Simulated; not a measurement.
# doublet [C2]− at 6 levels

Wanted: a comparison of 6 runs (U-r2SCAN/3-21G, U-wB97M-V/3-21G, UBLYP/3-21G, UPBE/3-21G, UPBE/6-31G, UBCCD(T)/6-31G) of doublet [C2]−. 

Program for the calculation: unnamed code.

67 further runs of the same task are left out: 28 that didn't finish, 39 set aside as unsound or not needed.

### 1 The molecule

[C2]−: 2 atoms, total charge -1, spin state doublet. SMILES of the parent species: `[C]#[C]`. The shape is that of a GFN2-xTB optimisation. That shape belongs to the parent species and isn't relaxed for this state.

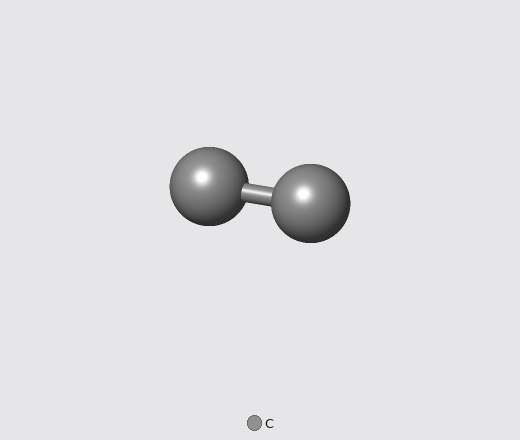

The structure, seen from a chosen angle (carbon grey).

### 2 A single-point energy at U-r2SCAN/3-21G (run 1)

Contents of molecule.yaml:

```yaml
crystal:
  periodic: [false, false, false]
  atoms:
    - {symbol: C, position_ang: [0.000000, 0.000000, 0.000000]}
    - {symbol: C, position_ang: [0.000000, 0.000000, 1.160760]}
basis:
  gaussian:
    orbitals: 3-21G.json
total_charge: -1
magnetization:
  spin_polarized: true
  initial_magnetization: 1
hamiltonian:
  xc: {name: r2SCAN}
accuracy: high
```

The basis set 3-21G is read from a file made from the Basis Set Exchange's data (not shown).

Run with:

```bash
$ dft run molecule.yaml --threads 1 --pin off --max-ram 2610MiB --events-out events.jsonl --progress --plain --runs-dir runs
```

The log of the run:

```text
Warning: RAYON_NUM_THREADS=1 ignored (pool sized by the plan → 1); use --threads N
Functional definition: r2SCAN
  name "r2SCAN"
  parameter k0 = 0.174
  parameter k1 = 0.065
  parameter a1 = 4.9479
  exchange = r2scan_x(k0 = k0, k1 = k1, a1 = a1)
  correlation = r2scan_c
389 factors; integrals over basis functions are off by at most 4.6e-9 eV
mean field evaluation 1: about -2054.9520 eV, gradient 4.3e0 eV
mean field evaluation 2: about -2055.0223 eV, gradient 2.6e0 eV
mean field evaluation 4: about -2055.0562 eV, gradient 2.3e-1 eV
mean field evaluation 8: about -2055.0559 eV, gradient 3.0e-3 eV
mean field evaluation 16: about -2055.0559 eV, gradient 2.0e-7 eV
mean field -2055.05585370 eV, -75.5219096567 hartree, gradient 2.8e-9 eV, S^2 0.751998; 0 other end points of the search recorded, 0 dependent functions left out
reference -2055.05585413 eV, -75.5219096725 hartree; 7, 6 occupied and 11, 12 virtual orbitals, 389 factors
Total energy: -2055.05585413 eV, -75.5219096725 hartree
```

It took 1.9 s on 1 thread of Arm Neoverse V1, shared host; peak memory 0.13 GiB.

### 3 A single-point energy at U-wB97M-V/3-21G (run 2)

Contents of run.yaml:

```yaml
crystal:
  periodic: [false, false, false]
  atoms:
    - {symbol: C, position_ang: [0.000000, 0.000000, 0.000000]}
    - {symbol: C, position_ang: [0.000000, 0.000000, 1.160760]}
basis:
  gaussian: {orbitals: 3-21G.json}
total_charge: -1
magnetization: {spin_polarized: true, initial_magnetization: 1}
hamiltonian: {xc: {name: wB97M-V}}
accuracy: high
```

The basis set 3-21G is read from a file made from the Basis Set Exchange's data (not shown).

Run with:

```bash
$ dft run run.yaml --threads 1 --pin off --max-ram 2610MiB --events-out events.jsonl --progress --plain --runs-dir runs
```

The log of the run (excerpt; [...] marks lines left out):

```text
Warning: RAYON_NUM_THREADS=1 ignored (pool sized by the plan → 1); use --threads N
Functional definition: wB97M-V
  name "wB97M-V"
[...]
  gx(w, u) = 1 - cx + cx01*u + cx10*w
  gss(w, u) = css00 + css04*u^4 + css10*w + css20*w^2 + css43*w^4*u^3
  gos(w, u) = cos00 + cos10*w + (cos20 + cos21*u)*w^2 + (cos60 + cos61*u)*w^6
[...]
      + integral(e_c_pw_mod_opposite_spin*gos(b97_w_opposite, b97_u_opposite)) + vv10(b, c)
389 factors; integrals over basis functions are off by at most 4.6e-9 eV
128 factors; integrals over basis functions are off by at most 1.4e-9 eV
[...]
mean field -2055.35307091 eV, -75.5328321875 hartree, gradient 5.8e-8 eV, S^2 0.751312; 1 other end points of the search recorded, 0 dependent functions left out
reference -2055.35307247 eV, -75.5328322448 hartree; 7, 6 occupied and 11, 12 virtual orbitals, 389 factors
Total energy: -2055.35307247 eV, -75.5328322448 hartree
```

Wall time 6 s (1 thread of Arm Neoverse V1, shared host); peak memory 0.24 GiB.

### 4 A single-point energy at UBLYP/3-21G (run 3)

Contents of in.yaml:

```yaml
crystal:
  periodic: [false, false, false]
  atoms:
    - {symbol: C, position_ang: [0.000000, 0.000000, 0.000000]}
    - {symbol: C, position_ang: [0.000000, 0.000000, 1.160760]}
basis:
  gaussian:
    orbitals: 3-21G.json
total_charge: -1
magnetization:
  spin_polarized: true
  initial_magnetization: 1
hamiltonian:
  xc: {name: BLYP}
accuracy: high
```

The basis set 3-21G is read from a file made from the Basis Set Exchange's data (not shown).

Run with:

```bash
$ dft run in.yaml --threads 1 --pin off --max-ram 2610MiB --events-out events.jsonl --progress --plain --runs-dir runs
```

The log of the run:

```text
Warning: RAYON_NUM_THREADS=1 ignored (pool sized by the plan → 1); use --threads N
Functional definition: BLYP
  name "BLYP"
  parameter beta = 0.0042
  parameter a = 0.04918
  parameter b = 0.132
  parameter c = 0.2533
  parameter d = 0.349
  exchange = b88_x(beta = beta)
  correlation = lyp_c(a = a, b = b, c = c, d = d)
389 factors; integrals over basis functions are off by at most 4.6e-9 eV
mean field evaluation 1: about -2055.3305 eV, gradient 6.3e0 eV
mean field evaluation 2: about -2055.4087 eV, gradient 5.1e0 eV
mean field evaluation 4: about -2055.5434 eV, gradient 1.2e-1 eV
mean field evaluation 8: about -2055.5408 eV, gradient 5.5e-4 eV
mean field evaluation 16: about -2053.7630 eV, gradient 3.4e0 eV
mean field -2055.54077899 eV, -75.5397303322 hartree, gradient 7.6e-8 eV, S^2 0.750925; 0 other end points of the search recorded, 0 dependent functions left out
reference -2055.54080800 eV, -75.5397313984 hartree; 7, 6 occupied and 11, 12 virtual orbitals, 389 factors
Total energy: -2055.54080800 eV, -75.5397313984 hartree
```

Wall time 0.58 s (1 thread of Arm Neoverse V1, shared host).

Runs 4 to 5 aren't shown in full; the table further down has their settings and results.

### 5 A single-point energy at UBCCD(T)/6-31G (run 6)

Contents of input.yaml:

```yaml
crystal:
  periodic: [false, false, false]
  atoms:
    - {symbol: C, position_ang: [0.000000, 0.000000, 0.000000]}
    - {symbol: C, position_ang: [0.000000, 0.000000, 1.160760]}
basis:
  gaussian: {orbitals: 6-31G}
total_charge: -1
magnetization: {spin_polarized: true, initial_magnetization: 1}
correlation: {method: bccd_t, frozen_orbitals: {C: 1}}
accuracy: high
scf: {omitted_lower_state_checks: [cluster_reference, increment]}
```

Run with:

```bash
$ dft run input.yaml --threads 1 --pin off --max-ram 2610MiB --events-out events.jsonl --progress --plain --runs-dir runs
```

The log of the run:

```text
Warning: RAYON_NUM_THREADS=1 ignored (pool sized by the plan → 1); use --threads N
[... 15 lines left out ...]
2 core orbitals not correlated: weight in the atoms' cores, before any rotation towards them, 1.000 or more for the frozen orbitals, at most 0.000 for the correlated occupied ones
[... 32 lines left out ...]
Total energy: -2058.86132059 eV, -75.6617579853 hartree
Checks for a lower state left out: cluster_reference, increment
```

Wall time 0.74 s (1 thread of Arm Neoverse V1, shared host).

### 6 All runs side by side

```tsv
run	level	frozen core orbitals	energy (Eh)	⟨S²⟩	wall time
1	U-r2SCAN/3-21G	–	-75.521910	0.752	1.9 s
2	U-wB97M-V/3-21G	–	-75.532832	0.751	6 s
3	UBLYP/3-21G	–	-75.539731	0.751	0.58 s
4	UPBE/3-21G	–	-75.462754	0.751	0.64 s
5	UPBE/6-31G	–	-75.866577	0.751	0.67 s
6	UBCCD(T)/6-31G	2	-75.661758	0.875	0.74 s
```

### 7 Summary of results

| quantity | value |
| --- | --- |
| run 6: total energy | -75.66176 Eh |
| run 6: correlation energy (2 core orbitals frozen) | -186.4 mEh |
| run 6: (T) correction | -9.27 mEh |
| run 6: ⟨S²⟩ of the reference determinant | 0.875 |

**Reading.** Totals of different functionals can't be ranked against each other. Spin contamination of the reference: run 6 ⟨S²⟩ = 0.87. All runs together took 11 s, the longest 6 s.
